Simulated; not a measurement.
Geometry relaxation of EuSb (part 1 of 2)

System: EuSb (P-6m2, 2 atoms in the cell).
Method: DFT r2SCAN, scalar-relativistic, plane waves, PAW, spin-polarised.

The structure was built on a prototype by a generator; it need not be a known phase. Figures and captions count atoms from 1; the log counts them from 0 in places.

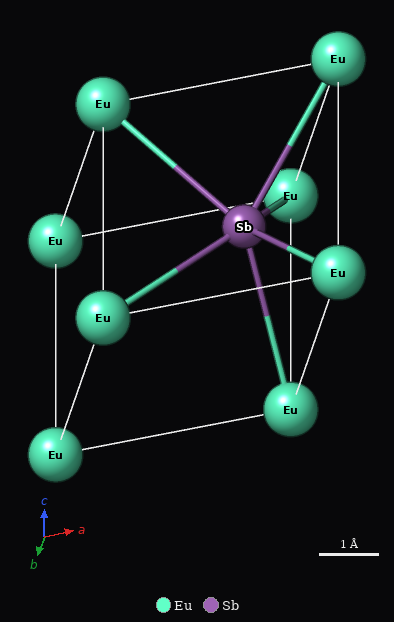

**Figure 1.** The input geometry (ball-and-stick view of the cell of the calculation, seen at an oblique angle). An atom can appear more than once, as a periodic image. Near neighbours in the periodic cell (some may lie outside the picture): Eu has 6 Sb at 3.29 Å; Sb has 6 Eu at 3.29 Å.

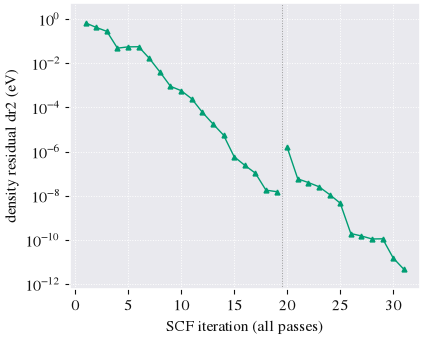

**Figure 2.** Convergence of the self-consistent field: density residual dr2 against the SCF iteration. The dotted lines part the SCF passes of the relaxation: geometry steps, rejected trials and re-solves on a re-selected basis. The passes take 19 and 12 iterations.

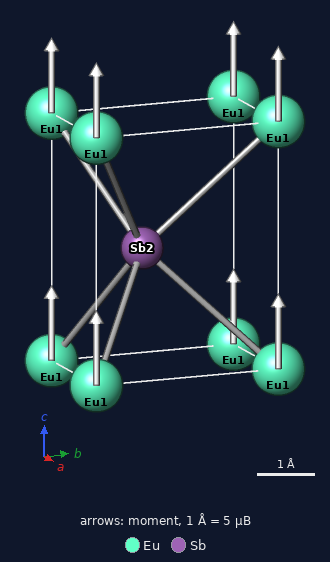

**Figure 3.** Magnetic moments of the sites as white arrows (ball-and-stick view of the cell of the calculation, seen slightly off an axis; atoms are numbered from 1 in the order of the input); small moments hardly show. The run is collinear, so the axis drawn is arbitrary. Site moments: Eu1 (6.74 μB); Sb2 (−0.11 μB). They are counted near the atoms and needn't add up to the moment of the cell.

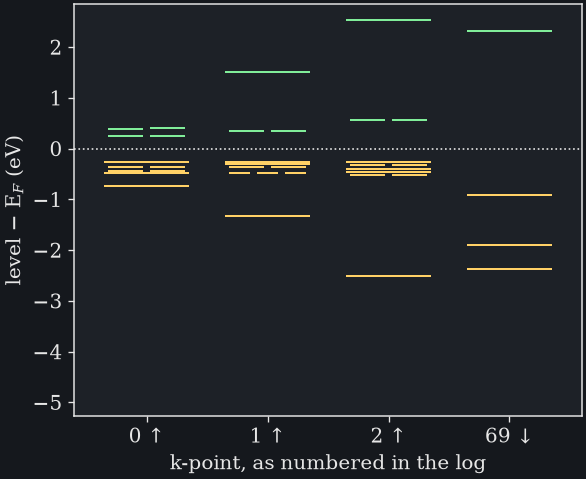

**Figure 4.** Kohn–Sham levels near the Fermi level (dotted) at the few k-points that the log prints; levels within 0.02 eV of each other stand side by side. The system is metallic on the full mesh.

The input and output of the run follow.

Input file:
```yaml
crystal:
  lattice:
    - [4.2362832738, 0.0, 0.0]
    - [-2.1181416369, 3.6687289327, 0.0]
    - [0.0, 0.0, 4.3909036362]
  atoms:
    - { symbol: Eu, position: [0.0, 0.0, 0.0], spin: 6.0 }
    - { symbol: Sb, position: [0.6666666667, 0.3333333333, 0.5] }
basis:
  ecutwfc: 500
  ecutrho_ratio: 4
kpoints:
  mp_grid: { grid: [10, 10, 8] }
hamiltonian:
  xc: r2scan
scf:
  occupations: { method: gaussian, width: 0.05 }
output:
  forces: true
  stress: true
  eigenvalues: true
  populations: true
magnetization:
  spin_polarized: true
relax:
  f_tol: 0.02
  max_steps: 40
  cell: { stress_tol: 0.2, fix: [volume] }
```

Run as:
```bash
dft run input.yaml --threads 2 --pin off --max-ram 2662MiB --backend cpu --events-out ev --progress --plain --runs-dir out
```

Log:
```
Warning: where an SCF of this run starts from atoms to list the orders of its open shells, Eu (site 0, from 0) starts with 6.32 μB on its 4f shell, in the place of the 6.00 μB that the deck gives it: an open f shell starts with all that it can hold by Hund's first rule. To start from spheres of the given moment, type scf.initial_density.shell_occupations: []
Eu: projections on atomic orbitals take those of the free atom [Kr 4d10] 4f7 5s2 5p6 5d0 6s2, of charge +0.00 (hamiltonian.pseudopotentials.projection_atoms); the dataset's partial waves leave at most 1.0e-3 of an orbital's norm unspanned inside its sphere
Engine: dft, aarch64-unknown-linux-gnu
Pseudopotentials: kind: paw
Pseudopotential: Eu, paw, valence charge 17, recommended cutoff 500 eV (meta_gga), Eu.paw
Pseudopotential: Sb, paw, valence charge 15, recommended cutoff 500 eV (meta_gga), Sb.paw
Functional definition: r2SCAN
  parameter k0 = 0.174
  parameter k1 = 0.065
  parameter a1 = 4.9479
  exchange = r2scan_x(k0 = k0, k1 = k1, a1 = a1)
  correlation = r2scan_c
Crystal: 2 atoms, lattice volume = 68.242 Å³
Basis set: ecut = 500 eV, 1727 PW (Γ), exchange–correlation on 128×128×144 points (64 copies of the dense FFT grid, shifted against one another)
Bands: 23, of which v1, the nominal top of the filled ones, is band 16 counted from 1 (15 counted from 0)
Symmetry: 12 space group operations
Space group: P-6m2 (ITA 187), of the structure as read, at distance tolerance 4.1e-5 Å
Magnetic group: BNS 187.209 (UNI 1439), of the structure as read, at distance tolerance 4.1e-5 Å
k-points: 70 of 800 (time reversal used)
Non-local potential: Eu, projectors of the file, l = 0: 3, l = 1: 2, l = 2: 2, l = 3: 3
Non-local potential: Sb, projectors of the file, l = 0: 2, l = 1: 2, l = 2: 2, l = 3: 2
PAW form: soft (Blöchl's): semilocal exchange-correlation on the pseudo side does not see the compensation charge
PAW frozen core: Eu, regenerated for the run's functional (the file was generated under x = pbe(κ = 0.804, μ = 0.2195149727645171), c = pbe(β = 0.06672455060314922))
PAW frozen core: Sb, regenerated for the run's functional (the file was generated under x = pbe(κ = 0.804, μ = 0.2195149727645171), c = pbe(β = 0.06672455060314922))
PAW one-centre angular grid: Eu, 2702 points (default); XC on 160 Gauss nodes
PAW one-centre angular grid: Sb, 590 points (default); XC on 160 Gauss nodes
Initial density: superposition of atomic densities (chi_scale 0.1, normalization cell)
Starting moments: Σ|m| = 6 μB on 1 of 2 sites
Initial wavefunctions: pseudopotential atomic-orbital guess
Functional: x = r2scan, c = r2scan; τ floored in thin density (d = 2e-4 eV/Å³)
iter 1 solved again at ethr=2.12e-3 eV; its pass at ethr=3.10e-3 eV (dr2=6.79e-1 eV) is discarded
SCF iter   1: F=—  HF=-15280.376550 eV  |F-HF|=—  |Δ(HF+E_count)|=         —  Δρ=3.59e-2 (↑3.59e-2 ↓2.04e-2)  dr2=6.67e-1  dr2_τ=5.71e-3  dr2_m=4.14e-1  M=6.548 μB ∫|m|=6.691 μB  β_m=1.00  ethr=2.12e-3  ⟨swp⟩=2.0  Hψ=19788  notcnv=0
Mixer restart at iter 1: flushing history
preconditioner: auto → Kerker (q_TF=auto, 2.405 Å⁻¹)  [metal: Δε(μ)=0.006 eV  Ē_g=6.272 eV  σ=0.050 eV  W_gap=0.06  n_scr=20 (ndim 8)  ℏωp=16.8 eV  f_vac=0.000  D(μ)=4.86/eV (n_scr^D=58)]
spin=Collinear: Kerker preconditioning applied to the charge; magnetization (m = ρ↑ − ρ↓) channel mixes plain (no charge-response kernel on spin).
SCF iter   2: F=—  HF=-15280.574642 eV  |F-HF|=—  |Δ(HF+E_count)|=   1.98e-1  Δρ=9.88e-3 (↑9.25e-3 ↓9.88e-3)  dr2=4.17e-1  dr2_τ=5.18e-3  dr2_m=1.06e-3  M=6.506 μB ∫|m|=6.742 μB  β_m=1.00  ethr=2.08e-3  ⟨swp⟩=2.8  Hψ=7036  notcnv=0  defer=115  κ⁻¹=1.0e0(r=1)
SCF iter   3: F=—  HF=-15280.722353 eV  |F-HF|=—  |Δ(HF+E_count)|=   1.48e-1  Δρ=7.72e-3 (↑7.72e-3 ↓7.48e-3)  dr2=2.77e-1  dr2_τ=9.42e-4  dr2_m=3.38e-4  M=6.513 μB ∫|m|=6.797 μB  β_m=1.00  ethr=1.30e-3  ⟨swp⟩=2.4  Hψ=4739  notcnv=0  defer=115  κ⁻¹=4.2e-2(r=2)
SCF iter   4: F=—  HF=-15280.987443 eV  |F-HF|=—  |Δ(HF+E_count)|=         —  Δρ=3.79e-3 (↑3.79e-3 ↓2.58e-3)  dr2=4.81e-2  dr2_τ=2.01e-4  dr2_m=8.66e-4  M=6.556 μB ∫|m|=6.955 μB  β_m=1.00  ethr=8.65e-4  ⟨swp⟩=3.5  Hψ=7013  notcnv=0  defer=124
Mixer restart at iter 4: flushing history
SCF iter   5: F=—  HF=-15281.022940 eV  |F-HF|=—  |Δ(HF+E_count)|=   3.55e-2  Δρ=4.75e-3 (↑4.75e-3 ↓2.53e-3)  dr2=5.50e-2  dr2_τ=1.33e-4  dr2_m=1.45e-3  M=6.600 μB ∫|m|=6.955 μB  β_m=1.00  ethr=1.50e-4  ⟨swp⟩=2.2  Hψ=4836  notcnv=0  defer=152  κ⁻¹=1.0e0(r=1)
SCF iter   6: F=—  HF=-15281.015709 eV  |F-HF|=—  |Δ(HF+E_count)|=   7.23e-3  Δρ=4.87e-3 (↑4.87e-3 ↓2.50e-3)  dr2=5.59e-2  dr2_τ=1.24e-4  dr2_m=1.70e-3  M=6.593 μB ∫|m|=6.955 μB  β_m=1.00  ethr=1.50e-4  ⟨swp⟩=1.0  Hψ=3237  notcnv=0  defer=151  κ⁻¹=4.9e-3(r=2)
SCF iter   7: F=—  HF=-15281.114470 eV  |F-HF|=—  |Δ(HF+E_count)|=   9.88e-2  Δρ=1.94e-3 (↑1.94e-3 ↓1.59e-3)  dr2=1.67e-2  dr2_τ=1.16e-4  dr2_m=1.75e-4  M=6.699 μB ∫|m|=6.951 μB  β_m=1.00  ethr=1.50e-4  ⟨swp⟩=3.9  Hψ=7327  notcnv=0  defer=152  κ⁻¹=4.7e-4(r=3)
SCF iter   8: F=—  HF=-15281.119421 eV  |F-HF|=—  |Δ(HF+E_count)|=   4.95e-3  Δρ=1.00e-3 (↑1.00e-3 ↓9.55e-4)  dr2=4.05e-3  dr2_τ=3.03e-5  dr2_m=1.45e-4  M=6.744 μB ∫|m|=6.968 μB  β_m=1.00  ethr=5.22e-5  ⟨swp⟩=3.4  Hψ=7644  notcnv=0  defer=159  κ⁻¹=2.1e-4(r=4)
SCF iter   9: F=—  HF=-15281.120536 eV  |F-HF|=—  |Δ(HF+E_count)|=   1.12e-3  Δρ=6.82e-4 (↑5.33e-4 ↓6.82e-4)  dr2=9.02e-4  dr2_τ=1.06e-5  dr2_m=1.09e-5  M=6.718 μB ∫|m|=6.986 μB  β_m=1.00  ethr=1.27e-5  ⟨swp⟩=2.6  Hψ=6077  notcnv=0  defer=163  κ⁻¹=1.6e-4(r=5)
SCF iter  10: F=—  HF=-15281.121232 eV  |F-HF|=—  |Δ(HF+E_count)|=   6.96e-4  Δρ=7.80e-4 (↑7.80e-4 ↓2.90e-4)  dr2=5.75e-4  dr2_τ=1.83e-6  dr2_m=5.70e-5  M=6.706 μB ∫|m|=6.992 μB  β_m=1.00  ethr=2.82e-6  ⟨swp⟩=2.2  Hψ=5598  notcnv=0  defer=169  κ⁻¹=1.2e-4(r=6)
SCF iter  11: F=—  HF=-15281.122501 eV  |F-HF|=—  |Δ(HF+E_count)|=   1.27e-3  Δρ=5.19e-4 (↑5.19e-4 ↓1.56e-4)  dr2=2.47e-4  dr2_τ=1.30e-6  dr2_m=4.03e-5  M=6.711 μB ∫|m|=6.983 μB  β_m=1.00  ethr=1.80e-6  ⟨swp⟩=2.0  Hψ=5344  notcnv=0  defer=171  κ⁻¹=7.1e-5(r=7)
SCF iter  12: F=—  HF=-15281.123384 eV  |F-HF|=—  |Δ(HF+E_count)|=   8.84e-4  Δρ=2.65e-4 (↑2.65e-4 ↓1.08e-4)  dr2=6.06e-5  dr2_τ=2.93e-7  dr2_m=1.24e-5  M=6.721 μB ∫|m|=6.970 μB  β_m=1.00  ethr=7.71e-7  ⟨swp⟩=2.3  Hψ=6027  notcnv=0  defer=170  κ⁻¹=4.3e-5(r=8)
SCF iter  13: F=—  HF=-15281.123526 eV  |F-HF|=—  |Δ(HF+E_count)|=   1.41e-4  Δρ=1.07e-4 (↑1.07e-4 ↓7.90e-5)  dr2=1.80e-5  dr2_τ=1.15e-7  dr2_m=2.44e-6  M=6.717 μB ∫|m|=6.970 μB  β_m=1.00  ethr=1.89e-7  ⟨swp⟩=2.0  Hψ=5936  notcnv=0  defer=171  κ⁻¹=5.7e-5(r=8)
SCF iter  14: F=—  HF=-15281.123525 eV  |F-HF|=—  |Δ(HF+E_count)|=   9.74e-7  Δρ=7.94e-5 (↑7.94e-5 ↓3.98e-5)  dr2=5.59e-6  dr2_τ=2.14e-8  dr2_m=1.24e-6  M=6.709 μB ∫|m|=6.974 μB  β_m=1.00  ethr=5.63e-8  ⟨swp⟩=2.0  Hψ=5585  notcnv=0  defer=171  κ⁻¹=1.4e-5(r=8)
SCF iter  15: F=—  HF=-15281.123570 eV  |F-HF|=—  |Δ(HF+E_count)|=   4.49e-5  Δρ=2.13e-5 (↑2.13e-5 ↓1.85e-5)  dr2=5.89e-7  dr2_τ=4.88e-9  dr2_m=6.21e-8  M=6.706 μB ∫|m|=6.975 μB  β_m=1.00  ethr=1.75e-8  ⟨swp⟩=2.1  Hψ=5620  notcnv=0  defer=171  κ⁻¹=3.2e-5(r=8)
SCF iter  16: F=—  HF=-15281.123554 eV  |F-HF|=—  |Δ(HF+E_count)|=   1.53e-5  Δρ=1.64e-5 (↑1.42e-5 ↓1.64e-5)  dr2=2.40e-7  dr2_τ=3.04e-9  dr2_m=8.22e-8  M=6.706 μB ∫|m|=6.975 μB  β_m=1.00  ethr=1.84e-9  ⟨swp⟩=2.2  Hψ=5586  notcnv=0  defer=172  κ⁻¹=1.1e-5(r=8)
SCF iter  17: F=—  HF=-15281.123548 eV  |F-HF|=—  |Δ(HF+E_count)|=   6.33e-6  Δρ=8.65e-6 (↑8.65e-6 ↓7.76e-6)  dr2=1.06e-7  dr2_τ=9.18e-10  dr2_m=2.19e-8  M=6.708 μB ∫|m|=6.974 μB  β_m=1.00  ethr=7.51e-10  ⟨swp⟩=3.0  Hψ=5561  notcnv=0  defer=172  κ⁻¹=1.3e-5(r=8)
SCF iter  18: F=—  HF=-15281.123549 eV  |F-HF|=—  |Δ(HF+E_count)|=   6.09e-7  Δρ=4.30e-6 (↑4.30e-6 ↓2.37e-6)  dr2=1.80e-8  dr2_τ=7.38e-11  dr2_m=2.10e-9  M=6.709 μB ∫|m|=6.973 μB  β_m=1.00  ethr=3.32e-10  ⟨swp⟩=2.7  Hψ=5590  notcnv=0  defer=172  κ⁻¹=1.9e-5(r=8)
SCF iter  19: F=-15281.123548 eV  HF=-15281.123548 eV  |F-HF|=9.93e-10  |Δ(HF+E_count)|=   2.74e-7  Δρ=4.82e-6 (↑4.82e-6 ↓1.85e-6)  dr2=1.54e-8  dr2_τ=6.29e-11  dr2_m=3.49e-9  M=6.709 μB ∫|m|=6.973 μB  ethr=5.63e-11  ⟨swp⟩=6.8  Hψ=14015  notcnv=0
SCF 1 converged in 19 iterations: F = -15281.123548 eV  dr2 = 1.54e-8
  greatest PAW one-centre occupation: 0.997 electrons in one spin orbital (limit 2), on the Eu atom at site 0 (counted from 0), in its partial waves of l = 0
```

Timing: the r2SCAN fixed-volume relaxation behind this (2 atoms in its input) took 1.9 min (wall time) on 2 threads of Arm Neoverse V1, with a peak memory of 0.73 GiB. The host was shared, and the program was a development build.
